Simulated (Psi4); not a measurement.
**B2PLYP/6-31G(d) (density fitting for correlation, spherical functions) run of C4H6 (1,3-butadiene)**

Aim: the vertical ionisation energy of C4H6 (1,3-butadiene) at B2PLYP/6-31G* (density fitting for correlation, spherical functions), from 2 runs. 

The calculation is run with Psi4 1.11.

2 further runs of the same task are left out: 2 set aside as unsound or not needed.

### 1 The system as given

The species is C4H6 (10 atoms), meant as a singlet with charge 0. SMILES: `C=CC=C`. The coordinates come from a PBE0-D4/def2-TZVP relaxation. This is one conformer, not always the lowest.

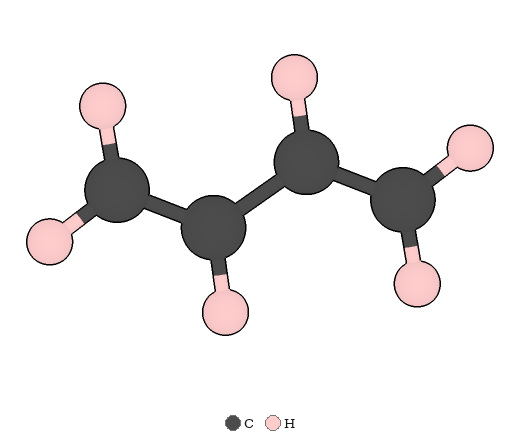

Viewed from a chosen angle; carbon dark grey, hydrogen pink.

### 2 A single-point energy at B2PLYP/6-31G(d) (density fitting for correlation, spherical functions)

Contents of run.py:

```python
import psi4

psi4.set_memory(1600000000)
psi4.set_num_threads(1)
psi4.set_output_file('psi4.out', False)

m = psi4.geometry("""
0 1
C     -1.238700     0.817200    -1.071400
C     -0.552400     0.453400     0.010700
C      0.569100    -0.463500    -0.010200
C      1.255300    -0.827500     1.072000
H     -0.984700     0.433100    -2.054200
H     -2.072000     1.506400    -1.011400
H     -0.830800     0.855200     0.982800
H      0.847600    -0.865200    -0.982300
H      1.001000    -0.443600     2.054900
H      2.088600    -1.516600     1.012000
units angstrom
symmetry c1
no_reorient
no_com
""")

options = {'puream': True, 'e_convergence': 1e-09, 'd_convergence': 1e-08, 'scf_type': 'pk', 'dft_radial_points': 99, 'dft_spherical_points': 590, 'num_frozen_docc': 4}
psi4.set_options(options)

result, w = psi4.energy('b2plyp/6-31G*', return_wfn=True)
print(f'b2plyp/6-31G* energy: {result:.10f} Eh')
```

Command:

```sh
$ python run.py
```

psi4.out:

```text
[...]
  Running in c1 symmetry.
[...]
  Nuclear repulsion =  104.141005028576885
[...]
  Multiplicity = 1
[...]
  Nalpha       = 15
  Nbeta        = 15
[...]
    Number of basis functions: 68
[...]
   @RKS iter   1:  -155.47489185181564   -6.32022e-01   7.28235e-03 ADIIS/DIIS
[...]
   @RKS iter  11:  -155.62212513538668   -2.84217e-13   1.30257e-09 DIIS
[...]
    Orbital Energies [Eh]
    ---------------------
    Doubly Occupied:
       1A    -10.623157     2A    -10.622653     3A    -10.613851
       4A    -10.613837     5A     -0.922997     6A     -0.841669
       7A     -0.694439     8A     -0.633979     9A     -0.538180
      10A     -0.531950    11A     -0.458525    12A     -0.449212
      13A     -0.404657    14A     -0.372154    15A     -0.266151
[...]
  @RKS Final Energy:  -155.62212513538668
   => Energetics <=
    Nuclear Repulsion Energy =            104.1410050285768847
    One-Electron Energy =                -414.1133186327336944
    Two-Electron Energy =                 165.7980906327081527
    DFT Exchange-Correlation Energy =     -11.4479021639380498
    Empirical Dispersion Energy =           0.0000000000000000
    VV10 Nonlocal Energy =                  0.0000000000000000
    Total Energy =                       -155.6221251353866819
[...]
 Multipole Moments:
 ------------------------------------------------------------------------------------
     Multipole            Electronic (a.u.)      Nuclear  (a.u.)        Total (a.u.)
 ------------------------------------------------------------------------------------
 L = 1.  Multiply by 2.5417464519 to convert [e a0] to [Debye]
 Dipole X            :         -0.4715066            0.4714867           -0.0000199
 Dipole Y            :          0.2892891           -0.2893171           -0.0000279
 Dipole Z            :         -0.0159008            0.0158737           -0.0000271
 Magnitude           :                                                    0.0000437
[...]
```

The script printed:

```text
b2plyp/6-31G* energy: -155.7884629777 Eh
```

It took 12 s on 1 thread of Intel Xeon Platinum 8488C (Sapphire Rapids), shared host; peak memory 1.2 GiB.

### 3 The doublet cation

Contents of input.in:

```
memory 1600 MB

molecule molecule1 {
  1 2
  C     -1.238700     0.817200    -1.071400
  C     -0.552400     0.453400     0.010700
  C      0.569100    -0.463500    -0.010200
  C      1.255300    -0.827500     1.072000
  H     -0.984700     0.433100    -2.054200
  H     -2.072000     1.506400    -1.011400
  H     -0.830800     0.855200     0.982800
  H      0.847600    -0.865200    -0.982300
  H      1.001000    -0.443600     2.054900
  H      2.088600    -1.516600     1.012000
  symmetry c1
  no_reorient
  no_com
}

set {
  basis                6-31G*
  reference            uks
  puream               true
  e_convergence        1e-09
  d_convergence        1e-08
  scf_type             pk
  dft_radial_points    99
  dft_spherical_points 590
  num_frozen_docc      4
  maxiter              200
}

result, w = energy("b2plyp", return_wfn=True)
```

Command:

```sh
$ psi4 -i input.in -o input.out -n 1
```

input.out:

```text
[...]
  Running in c1 symmetry.
[...]
  Nuclear repulsion =  104.141005028576885
[...]
  Multiplicity = 2
[...]
  Nalpha       = 15
  Nbeta        = 14
[...]
    Number of basis functions: 68
[...]
   @UKS iter   1:  -155.26581778346630   -4.22947e-01   4.23823e-03 ADIIS/DIIS
[...]
   @UKS iter  13:  -155.32020846061351   -5.68434e-13   2.66048e-09 DIIS
[...]
   @S^2 Observed:                8.000982818E-01
[...]
    Orbital Energies [Eh]
    ---------------------
    Alpha Occupied:
       1A    -10.888637     2A    -10.888612     3A    -10.884766
       4A    -10.884263     5A     -1.189464     6A     -1.117223
       7A     -0.946608     8A     -0.877126     9A     -0.789951
      10A     -0.782592    11A     -0.714331    12A     -0.691522
      13A     -0.642129    14A     -0.638194    15A     -0.549019
    Alpha Virtual:
      16A     -0.223722    17A     -0.090155    18A     -0.032106
      19A     -0.019062    20A     -0.013022    21A      0.033268
      22A      0.050701    23A      0.074710    24A      0.173974
      25A      0.189105    26A      0.247546    27A      0.318932
[...]
  @UKS Final Energy:  -155.32020846061351
   => Energetics <=
    Nuclear Repulsion Energy =            104.1410050285768847
    One-Electron Energy =                -406.5343042264963742
    Two-Electron Energy =                 158.3756343117617860
    DFT Exchange-Correlation Energy =     -11.3025435744558145
    Empirical Dispersion Energy =           0.0000000000000000
    VV10 Nonlocal Energy =                  0.0000000000000000
    Total Energy =                       -155.3202084606135145
[...]
 Multipole Moments:
 ------------------------------------------------------------------------------------
     Multipole            Electronic (a.u.)      Nuclear  (a.u.)        Total (a.u.)
 ------------------------------------------------------------------------------------
 L = 1.  Multiply by 2.5417464519 to convert [e a0] to [Debye]
 Dipole X            :         -0.4556771            0.4714867            0.0158096
 Dipole Y            :          0.2795404           -0.2893171           -0.0097767
 Dipole Z            :         -0.0152816            0.0158737            0.0005921
 Magnitude           :                                                    0.0185978
[...]
```

Wall time 21 s (1 thread of Intel Xeon Platinum 8488C (Sapphire Rapids), shared host); peak memory 1.2 GiB.

### 4 What came out

Level: B2PLYP/6-31G* (density fitting for correlation, spherical functions), 4 core orbitals frozen.

| quantity | value |
| --- | --- |
| singlet C4H6: total energy | -155.78846 Eh |
| singlet C4H6: HOMO energy (SCF part's orbitals) | -7.24 eV |
| singlet C4H6: LUMO energy (SCF part's orbitals) | 1.10 eV |
| singlet C4H6: HOMO–LUMO gap (SCF part's orbitals) | 8.35 eV |
| doublet cation: total energy | -155.47127 Eh |
| doublet cation: HOMO energy (SCF part's orbitals) (highest over α and β) | -14.94 eV |
| doublet cation: LUMO energy (SCF part's orbitals) (lowest over α and β) | -9.21 eV |
| doublet cation: ⟨S²⟩ | 0.800 |
| vertical ionisation energy (to the doublet cation) | 8.631 eV |

In words: The vertical ionisation energy comes to 8.63 eV (199 kcal/mol). The negative HOMO energy of the first species, 7.24 eV, lies 1.39 eV below that difference.
